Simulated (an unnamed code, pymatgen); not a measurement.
# Powder indexing, worked

The list is the powder pattern of one crystalline phase, taken with neutrons of λ = 1.225 Å. Its formula is CaPd2N2.

Calculated pattern (pymatgen): kinematic powder neutron diffraction, constant wavelength, bound coherent scattering lengths of natural elements, Lorentz factor 1/(sin² θ cos θ), nuclear scattering alone, isotropic B of 1.26 Å² (Pd), 1.4 Å² (Ca) and 1.46 Å² (N). Listed are lines of intensity 0.1 or more between 10° and 60°.

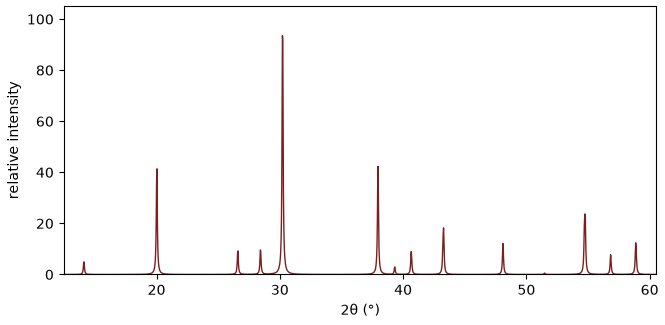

2θ in degrees (relative intensity): 14.106 (5.3), 20.021 (42), 26.592 (10), 28.431 (9.2), 28.446 (1.0), 30.224 (100), 37.961 (42), 39.321 (2.9), 40.654 (7.5), 40.687 (2.2), 43.228 (5.1), 43.281 (16), 48.101 (12), 48.110 (0.6), 51.476 (0.6), 54.708 (14), 54.770 (19), 56.832 (7.0), 56.858 (0.9), 58.865 (10), 58.907 (3.9)

Find the lattice, the cell and the symmetry.

The lines index on tetragonal axes, where 1/d² = (h² + k²)/a² + l²/c². Least squares over the listed lines gives 1/a² = 0.070493 and 1/c² = 0.010047 Å⁻².

```
2θ (°)  1/d² obs  hkl  1/d² calc
14.106   0.04019  002    0.04019
20.021   0.08054  101    0.08054
26.592   0.14099  110    0.14099
28.431   0.16074  004    0.16074
28.446   0.16091  103    0.16091
30.224   0.18117  112    0.18117
37.961   0.28198  200    0.28197
39.321   0.30173  114    0.30173
40.654   0.32166  105    0.32166
40.687   0.32216  202    0.32216
43.228   0.36167  006    0.36168
43.281   0.36252  211    0.36251
48.101   0.44272  204    0.44272
48.110   0.44288  213    0.44289
51.476   0.50267  116    0.50266
54.708   0.56277  107    0.56277
54.770   0.56395  220    0.56395
56.832   0.60362  215    0.60363
56.858   0.60413  222    0.60413
58.865   0.64366  206    0.64365
58.907   0.64449  301    0.64449
```

Cell: a = 3.7664 Å, c = 9.9768 Å; volume 141.5 Å³.

All indices obey h+k+l=2n, so the lattice is body-centred (I). The space group sets no further condition on zones or rows. Absences alone leave I4, I-4, I4/m, I422, I4mm, I-4m2, I-42m and I4/mmm; intensities must choose among them.

In the model, 2 formula units of CaPd2N2 fill the cell, 14.2 Å³ a site, density 6.59 g/cm³.

The pattern was computed from this structure, CaPd₂N₂, I4/mmm (no. 139):

```
site  atom    x    y       z
  4d    Pd  1/2    0     1/4
  2a    Ca    0    0       0
  4e     N  1/2  1/2  0.0616
```

A made-up structure: cell and coordinates come from a r2SCAN relaxation of a made-up starting structure.

Measured cost of the runs behind these results (CaPd2N2), all on 4 threads of Intel Xeon 6975P-C (Granite Rapids), shared host:

| program | run | level | atoms | k-mesh | cutoff | wall time |
| --- | --- | --- | --- | --- | --- | --- |
| pymatgen | neutron powder pattern | – | – | – | – | 1.2 s |
| unnamed code | cell relaxation | r2SCAN | 5 | 9×9×9 | 500 eV | 66 s |

[Logs are printed without paths, hosts, clocks, repeated set-up lines and the standing remarks that a program may print on its own settings, such as how far it seeks lower states.]

[A formula made up here can match a known compound.]
